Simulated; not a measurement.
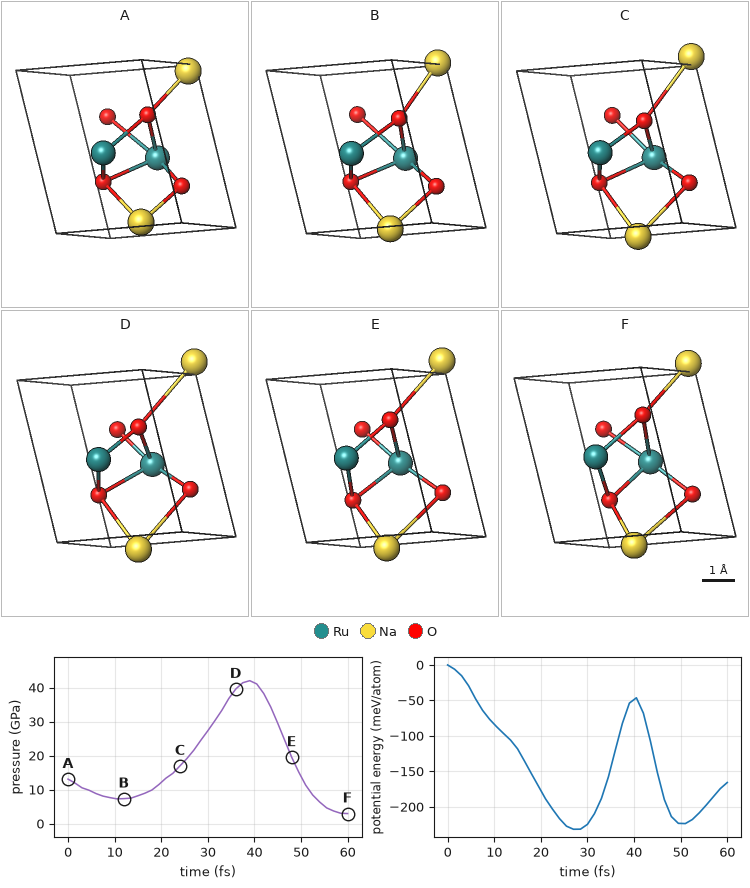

Molecular dynamics of a defect cell of composition Na2RuO4 (7 atoms in the cell), 60 fs long. Frames (A at 0 fs, B at 12 fs, C at 24 fs, D at 36 fs, E at 48 fs, F at 60 fs) and the history of the run. A ball-and-stick model of the simulation cell, seen from a free direction. Bonds to atoms that aren't drawn are left out.

All numbers below come from an electronic-structure code, DFT, PAW plane waves, PBE. Run with plane-wave cutoff 420 eV; k-point mesh 3 × 5 × 3; Fermi-Dirac smearing 0.05 eV; Langevin thermostat and barostat (NPT); set temperature 2000 K; time step 1.5 fs; target pressure 10 GPa.

**What happens in this trajectory?**

Over the second half the temperature averages 2391 K (spread ±430 K). The potential energy is still drifting at the end, so the run hasn't reached equilibrium. The pressure hasn't settled at its target of 10.0 GPa. The potential energy in the second half lies on average 162 meV per atom below the first frame. The mean pressure there is 23.5 GPa. The volume ends +2.6 % from the start. In the second half of the run the atoms are, in the root-mean-square, this far from where they began (common drift taken out): Na 0.58 Å, O 0.49 Å, Ru 0.27 Å. The run lasts only 60 fs, too short to tell vibration from diffusion.

Limits of the set-up: the periodic images lie only 3.0 Å apart, so the values are limited by the cell's size.

Cost: 58 s on 2 threads of Intel(R) Xeon(R) 6975P-C (Granite Rapids), with other jobs on the host, peak memory 0.46 GiB.
